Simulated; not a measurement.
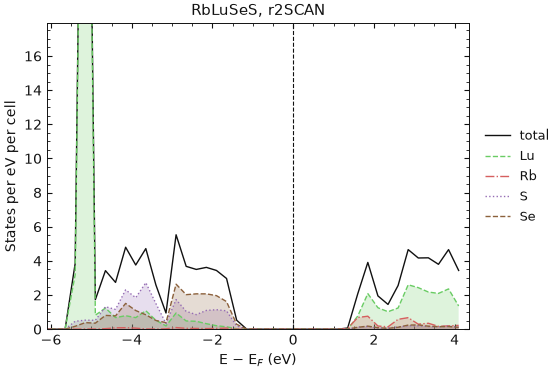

Density of states. Energies are counted from the Fermi level. The partial curves are projected on Löwdin-orthogonalised atomic shells.

This input was run:

```
crystal:
  lattice:
    - [4.192144, -0.052295, -0.002815]
    - [-2.141361, 3.59506, -0.01126]
    - [0.024827, -2.407154, 7.993681]
  atoms:
    - { symbol: S, position: [0.194603, 0.372471, 0.677613] }
    - { symbol: Se, position: [0.803338, 0.558207, 0.360272] }
    - { symbol: Lu, position: [0.47469, 0.996848, 0.527073] }
    - { symbol: Rb, position: [0.844862, 0.925719, 0.992588] }
kpoints:
  mp_grid: { grid: [5, 5, 3], shift: [0.5, 0.5, 0.0] }
magnetization:
  spin_polarized: false
scf:
  occupations: { method: fermi_dirac }
  lower_state_search: "off"
  max_iter: 200
hamiltonian:
  pseudopotentials: { kind: paw }
  xc: r2scan
basis:
  ecutwfc: 500
  fft_grid_basis: typed
output:
  forces: true
  stress: true
  eigenvalues: true
  bader: true
  populations: true
  elf: true
  write_potential: true
  volumetric_format: npy
  dos:
    e_range: [-12, 8]
    de: 0.05
    projected: { site_lists: { Lu: [Lu], Rb: [Rb], S: [S], Se: [Se] } }
checkpoint:
  read: saved_state
```

> Is there a gap at the Fermi level, and how wide?

There is a gap; over the k points computed it is 2.77 eV.

> How wide is the upper valence band?

The upper group of valence states starts about 4.0 eV under the valence-band top (which lies at −1.4 eV on this axis), with a gap beneath it; it holds about 26 electrons a cell.

> Which states form the band edges?

By projected weight, the top eV of the valence band is Se (60 %) and S (30 %); the bottom eV of the conduction band is Lu (65 %) and Rb (25 %).

The atoms aren't at rest in this cell (largest force 2.5 eV/Å), so the relaxed material can differ. Spin-orbit coupling is left out, which matters for Lu.

Time and hardware: the run behind this (4 atoms in its input) needed 78 s of wall time on 2 threads (processor not recorded). The program was a development build.
